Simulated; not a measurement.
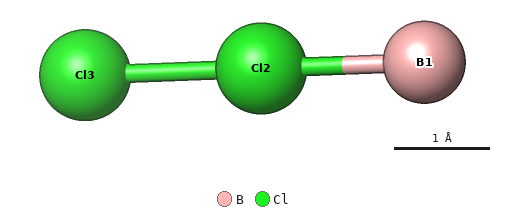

Fig. 1: The structure (ball-and-stick view, seen at a tilt; atoms are numbered from 1 in the order of the input).

**BCl2: single-point calculation**

- system: BCl2, multiplicity 2
- method: UKS PBE0-D4/def2-TZVPD

Figures and captions count atoms from 1; the log counts them from 0 in places.

**Input**
```yaml
crystal:
  periodic: [false, false, false]
  atoms:
    - { symbol: B, position_ang: [-1.802, 0.0, 0.0] }
    - { symbol: Cl, position_ang: [0.0, 0.0, 0.0] }
    - { symbol: Cl, position_ang: [1.946, 0.0, 0.0] }
magnetization:
  spin_polarized: true
  initial_magnetization: 1
basis:
  gaussian: { orbitals: def2-TZVPD }
hamiltonian:
  xc: pbe0
  dispersion: d4
output:
  forces: true
```

Machine: 1 thread of Arm Neoverse N1, 98 GiB of memory available, shared host.

Launch command:
```bash
dft run input.yaml --threads 1 --pin off --max-ram 2560MiB --backend cpu --events-out ev --progress --plain --runs-dir out
```

**The program's output**
```
Engine: dft, aarch64-unknown-linux-gnu
Functional definition: PBE0
  parameter a = 0.25
  parameter kappa = 0.804
  parameter beta = 0.06672455060314922
  exchange = (1 - a)*pbe_x(kappa = kappa, mu = beta*pi^2/3) + a*exact_x
  correlation = pbe_c(beta = beta)
781 factors; their error is unknown
mean field evaluation 1: about -25707.5323 eV, gradient 9.0e0 eV
mean field evaluation 2: about -25707.3456 eV, gradient 1.1e1 eV
mean field evaluation 4: about -25707.9786 eV, gradient 1.3e0 eV
mean field evaluation 8: about -25708.0467 eV, gradient 2.4e-2 eV
mean field evaluation 16: about -25708.0467 eV, gradient 4.7e-5 eV
mean field -25708.04674008 eV, -944.7532921580 hartree, gradient 4.7e-5 eV, S^2 0.760061; 1 other end points of the search recorded, 0 dependent functions left out
the calculation of the forces begins
reference -25708.04678307 eV, -944.7532937379 hartree; 20, 19 occupied and 109, 110 virtual orbitals, 781 factors
Total energy: -25708.10723458 eV, -944.7555152900 hartree
Atom 0 at    -1.802000     0.000000     0.000000 Å, force     0.180174    -0.000000    -0.000000 eV/Å
Atom 1 at     0.000000     0.000000     0.000000 Å, force    -7.066791    -0.000000     0.000000 eV/Å
Atom 2 at     1.946000     0.000000     0.000000 Å, force     6.886617    -0.000000    -0.000000 eV/Å
Dipole moment:    -0.263748     0.000000     0.000000 e Å
```

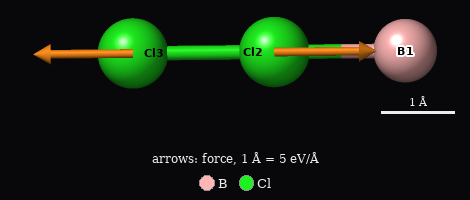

Fig. 2: Forces on the atoms as orange arrows (ball-and-stick view, seen at a tilt; atoms are numbered from 1 in the order of the input); the smallest are left out. The largest act on Cl2 (7.07 eV/Å); Cl3 (6.89 eV/Å). The geometry is not a stationary point of this energy.

**Summary**

- outcome: converged
- total energy: −25708.1072 eV
- mean-field energy: −25708.0468 eV
- ⟨S²⟩: 0.760
- largest force (length of the vector): 7.067 eV/Å
- wall time: 12 s
- peak memory: 0.26 GiB
